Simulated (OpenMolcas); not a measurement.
# NH2 (SMILES [NH2]) at 4 levels

Wanted: a comparison of 4 runs (UHF/pcseg-0, U-r2SCAN/pcseg-0, UM06-2X/pcseg-0, ROMP2/pcseg-0) of NH2. 

The results are computed with OpenMolcas 26.06.

## 1. Starting point

The species is NH2 (3 atoms), meant as a doublet with charge 0. SMILES: `[NH2]`. The N1–H2 distance was set to 1.521 Å, away from the relaxed value. At this shape a bond of the SMILES string is far longer than usual.

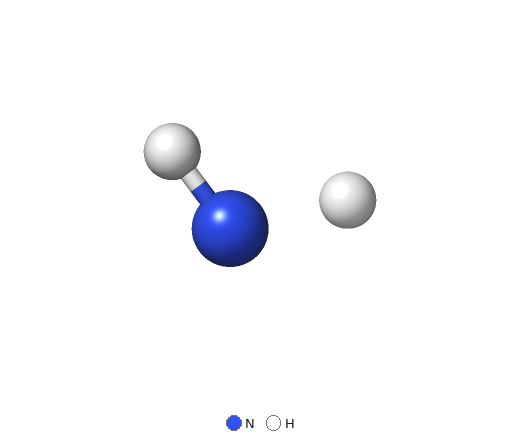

Viewed from a chosen angle; nitrogen blue, hydrogen white.

## 2. The energy at UHF/pcseg-0 (run 1)

File calc.input:

```
* H2N Hartree-Fock
&GATEWAY
BasLib = $CurrDir
Coord
3
angstrom
N        0.382979      -0.683440       0.139765
H        0.155580       0.820260       0.174790
H       -0.386961      -1.139270      -0.337895
Basis = pcseg-0
Group = NoSym
&SEWARD
&SCF
UHF
Spin = 2
Thresholds = 1e-10 1e-07 1e-07 1e-05
PrOrbitals = 1 1
```

The basis set pcseg-0 is read from a file made from the Basis Set Exchange's data (not shown).

Started as:

```bash
$ export MOLCAS_MEM=1860
$ pymolcas calc.input > calc.log
```

Output:

```text
--- Start Module: gateway ---
[...]
--- Stop Module: gateway /rc=_RC_ALL_IS_WELL_ ---
--- Start Module: seward ---
[...]
      Basis functions           13
--- Stop Module: seward /rc=_RC_ALL_IS_WELL_ ---
--- Start Module: scf ---
[...]
       Convergence after  21 Iterations
[...]
::    Total SCF energy                                -55.3229638844
[...]
      Total spin, S                                     0.6743696165
[...]
      Total electronic charge=    9.000000
      Total            charge=   -0.000000
[...]
      Dipole Moment (debye):
      Origin of the operator (angstrom)=    0.3202   -0.6175    0.1119
                   X= -1.6916E+00               Y=  1.0041E-01               Z= -9.3100E-01           Total=  1.9335E+00
      Quadrupole Moment (debye*angstrom):
[...]
--- Stop Module: scf /rc=_RC_ALL_IS_WELL_ ---
[...]
```

Wall time 1.6 s (1 thread of AMD EPYC 9R45 (Zen 5), shared host); peak memory 0.37 GiB.

## 3. The energy at U-r2SCAN/pcseg-0 (run 2)

File calc.inp:

```
&GATEWAY
  BasLib = $CurrDir
  Coord
  3
  angstrom
  N        0.382979      -0.683440       0.139765
  H        0.155580       0.820260       0.174790
  H       -0.386961      -1.139270      -0.337895
  Basis = pcseg-0
  Group = NoSym

&SEWARD
  GridInput
  Grid=UltraFine
  End of Grid

&SCF
  UHF
  Spin = 2
  KSDFT = 2
  1.0 MGGA_X_R2SCAN
  1.0 MGGA_C_R2SCAN
  Thresholds = 1e-10 1e-07 1e-07 1e-05
  PrOrbitals = 1 1
```

The basis set pcseg-0 is read from a file made from the Basis Set Exchange's data (not shown).

Started as:

```bash
$ export MOLCAS_MEM=1860
$ pymolcas calc.inp > calc.log
```

Output:

```text
--- Start Module: gateway ---
[...]
--- Stop Module: gateway /rc=_RC_ALL_IS_WELL_ ---
--- Start Module: seward ---
[...]
      Basis functions           13
--- Stop Module: seward /rc=_RC_ALL_IS_WELL_ ---
--- Start Module: scf ---
[...]
       Convergence after  14 Iterations
[...]
::    Total KS-DFT energy                             -55.6122178485
[...]
      Total spin, S                                     0.5140442372
[...]
      Total electronic charge=    9.000000
      Total            charge=   -0.000000
[...]
      Dipole Moment (debye):
      Origin of the operator (angstrom)=    0.3202   -0.6175    0.1119
                   X= -1.6576E+00               Y=  5.2562E-01               Z= -8.6640E-01           Total=  1.9429E+00
      Quadrupole Moment (debye*angstrom):
[...]
--- Stop Module: scf /rc=_RC_ALL_IS_WELL_ ---
[...]
```

It took 4.5 s on 1 thread of AMD EPYC 9R45 (Zen 5), shared host; peak memory 0.37 GiB.

## 4. The energy at UM06-2X/pcseg-0 (run 3)

File calc.inp:

```
&GATEWAY
 BASLIB = $CurrDir
 COORD
 3
 angstrom
 N        0.382979      -0.683440       0.139765
 H        0.155580       0.820260       0.174790
 H       -0.386961      -1.139270      -0.337895
 BASIS = pcseg-0
 GROUP = NoSym

&SEWARD
 GRIDINPUT
 Grid=UltraFine
 End of Grid

&SCF
 UHF
 SPIN = 2
 KSDFT = M062X
 THRESHOLDS = 1e-10 1e-07 1e-07 1e-05
 PRORBITALS = 1 1
```

The basis set pcseg-0 is read from a file made from the Basis Set Exchange's data (not shown).

Started as:

```bash
$ export MOLCAS_MEM=1860
$ pymolcas calc.inp > calc.log
```

Output:

```text
--- Start Module: gateway ---
[...]
--- Stop Module: gateway /rc=_RC_ALL_IS_WELL_ ---
--- Start Module: seward ---
[...]
      Basis functions           13
--- Stop Module: seward /rc=_RC_ALL_IS_WELL_ ---
--- Start Module: scf ---
[...]
       Convergence after  14 Iterations
[...]
::    Total KS-DFT energy                             -55.6166634396
[...]
      Total spin, S                                     0.5164178145
[...]
      Total electronic charge=    9.000000
      Total            charge=   -0.000000
[...]
      Dipole Moment (debye):
      Origin of the operator (angstrom)=    0.3202   -0.6175    0.1119
                   X= -1.6747E+00               Y=  5.3518E-01               Z= -8.7485E-01           Total=  1.9638E+00
      Quadrupole Moment (debye*angstrom):
[...]
--- Stop Module: scf /rc=_RC_ALL_IS_WELL_ ---
[...]
```

It took 4.5 s on 1 thread of AMD EPYC 9R45 (Zen 5), shared host; peak memory 0.37 GiB.

## 5. A single-point energy at ROMP2/pcseg-0 (run 4)

File calc.inp:

```
* H2N ROMP2
&GATEWAY
BasLib=$CurrDir
Coord
3
angstrom
N        0.382979      -0.683440       0.139765
H        0.155580       0.820260       0.174790
H       -0.386961      -1.139270      -0.337895
Basis=pcseg-0
Group=NoSym
&SEWARD
&SCF
UHF
Spin=2
Thresholds=1e-10 1e-07 1e-07 1e-05
PrOrbitals=1 1
&RASSCF
FileOrb=$Project.UnaOrb
Spin=2
Nactel=1 0 0
Inactive=4
Ras2=1
OutOrbitals=Canonical
OrbListing=Nothing
&CASPT2
IPEA=0.0
Frozen=1
```

The basis set pcseg-0 is read from a file made from the Basis Set Exchange's data (not shown).

Started as:

```bash
$ export MOLCAS_MEM=1860
$ pymolcas calc.inp > calc.log
```

Output:

```text
--- Start Module: gateway ---
[...]
--- Stop Module: gateway /rc=_RC_ALL_IS_WELL_ ---
[...]
      Basis functions           13
[...]
       Convergence after  21 Iterations
[...]
::    Total SCF energy                                -55.3229638844
[...]
      Total spin, S                                     0.6743696165
[...]
--- Start Module: rasscf ---
[...]
      Number of active orbitals                  1
[...]
      Spin quantum number                      0.5
[...]
      Active orbitals                            1
[...]
      Number of CSFs                             1
[...]
      Number of root(s) required                 1
[...]
      Convergence after 10 iterations
[...]
      printout of CI-coefficients larger than  0.05 for root  1
      energy=     -55.309121
      conf/sym  1     Coeff  Weight
             1  u   1.00000 1.00000
      Natural orbitals and occupation numbers for root  1
      sym 1:   1.000000
      ************************************************************************************************************************
      *                                                    Final results                                                     *
[...]
::    RASSCF root number  1 Total energy:    -55.30912137
[...]
      Total electronic charge=    9.000000
      Total            charge=   -0.000000
[...]
      Dipole Moment (debye):
      Origin of the operator (angstrom)=    0.3202   -0.6175    0.1119
                   X= -1.7773E+00               Y=  5.6385E-01               Z= -9.2891E-01           Total=  2.0832E+00
      Quadrupole Moment (debye*angstrom):
[...]
--- Stop Module: rasscf /rc=_RC_ALL_IS_WELL_ ---
--- Start Module: caspt2 ---
[...]
 ###    WARNING: User changed nr of frozen orbitals.                         ###
 ###############################################################################
[...]
      E2 (Variational):          -0.1030742576
      Total energy:             -55.4121956280
[...]
      Reference weight:           0.95698
[...]
::    CASPT2 Root  1     Total energy:    -55.41219563
[...]
--- Stop Module: caspt2 /rc=_RC_ALL_IS_WELL_ ---
[...]
```

It took 2.2 s on 1 thread of AMD EPYC 9R45 (Zen 5), shared host; peak memory 0.37 GiB.

## 6. The series

| run | level | integration grid | frozen core orbitals | energy (Eh) | dipole moment (D) | HOMO energy (eV) | LUMO energy (eV) | wall time |
| --- | --- | --- | --- | --- | --- | --- | --- | --- |
| 1 | UHF/pcseg-0 | – | – | -55.322964 | 1.93 | -11.13 | 3.41 | 1.6 s |
| 2 | U-r2SCAN/pcseg-0 | UltraFine | – | -55.612218 | 1.94 | -6.63 | -2.97 | 4.5 s |
| 3 | UM06-2X/pcseg-0 | UltraFine | – | -55.616663 | 1.96 | -9.09 | -0.77 | 4.5 s |
| 4 | ROMP2/pcseg-0 | – | 1 | -55.412196 | – | – | – | 2.2 s |

## 7. Summary of results

| quantity | value |
| --- | --- |
| run 4: total energy | -55.41220 Eh |

What this shows: Over runs 1, 2, 3 the dipole moment (its size) runs from 1.93 D (UHF/pcseg-0) to 1.96 D (UM06-2X/pcseg-0). Totals of different functionals can't be ranked against each other. Spin contamination of the reference: run 1 ⟨S²⟩ = 1.13. All runs together took 13 s, the longest 4.5 s.
